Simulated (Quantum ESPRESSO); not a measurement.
# Electron bands of MgI₂

A single layer of MgI₂ with a hexagonal cell, 3.3 Å from its lowest to its highest nuclei, a = 4.208 Å in the plane. The bands below were taken from a PBE calculation by Quantum ESPRESSO (a plane-wave cutoff of 1034 eV). Dots are the computed points. Zero is the top of the valence band.

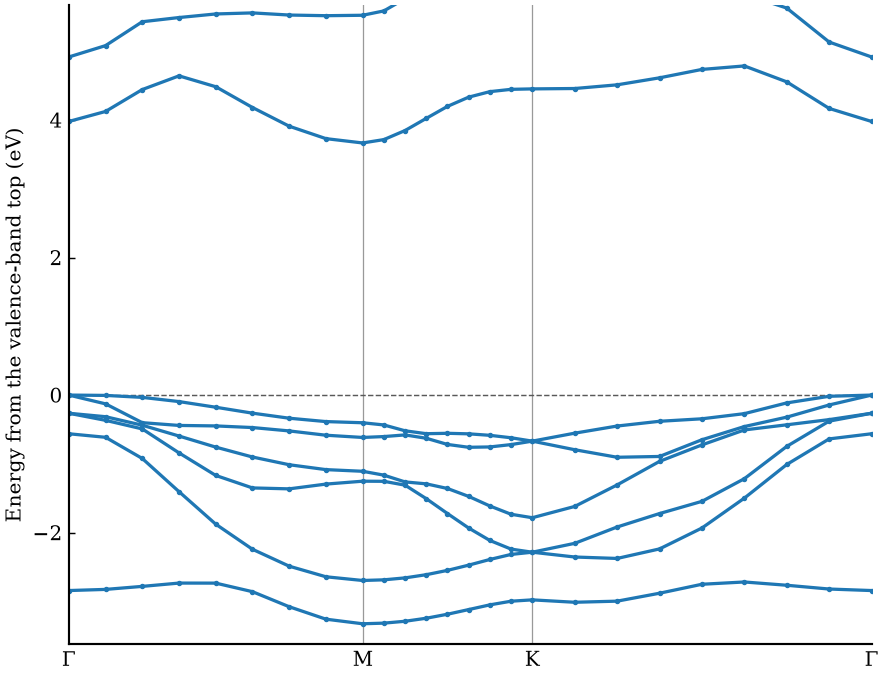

Along this path the valence-band top lies at Γ and the conduction-band bottom at M. The gap between them is 3.67 eV and indirect; the smallest vertical gap is 3.98 eV, at Γ. The top valence bands (6 of them) reach down to −3.3 eV. Gaps from PBE tend to fall short of measured ones, often by a third or more. Spin–orbit coupling is left out.

| point | highest filled (eV) | lowest empty (eV) | difference (eV) |
| --- | --- | --- | --- |
| Γ | 0.00 | 3.98 | 3.98 |
| M | −0.40 | 3.67 | 4.07 |
| K | −0.67 | 4.45 | 5.12 |

Measured cost of this study's runs, whether or not they are used above (Quantum ESPRESSO's pw.x, PBE, MgI2, 3 atoms, cutoff 76 Ry), all on 8 MPI ranks of Intel Xeon 6975P-C (Granite Rapids), shared host:

| run | k-mesh | wall time |
| --- | --- | --- |
| SCF | 9×9×1 | 24 s |
| bands at fixed density | – | 14 s |

Each time is that of one step. Some steps read the files of earlier runs, which need not all be listed here.

[This study's Quantum ESPRESSO runs used version 7.5.]
